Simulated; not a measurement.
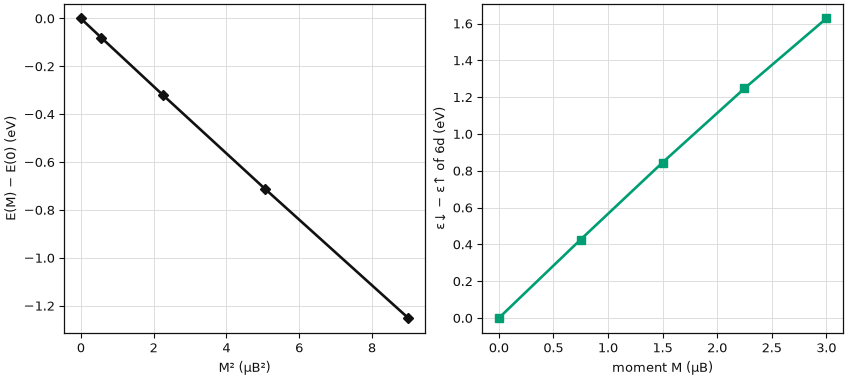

For Sg²⁺ in [Rn] 5f14 6d3 7s1, the spin moment of the 6d shell is fixed at a series of values. Theory: scalar-relativistic Kohn-Sham, BLYP, spin-polarised, spherical densities, point nucleus (computed with the in-house radial solver). The plot shows the energy and the exchange splitting.

> What is the spin-polarisation energy, and which exchange integral follows?

The energy falls with the moment, to −1.25 eV at M = 3 μB, the largest moment run, in line with Hund's first rule (at fractional spins the functional's fractional-spin error adds to the fall). A fit E = −I M²/4 gives an exchange integral I of about 0.56 eV, and the exchange splitting grows nearly in proportion to M, to 1.63 eV (0.54 eV per μB).

Time and hardware: 5 timed runs behind this needed 0.35 to 0.37 s of wall time each (median 0.36 s), on one thread (processor not recorded).
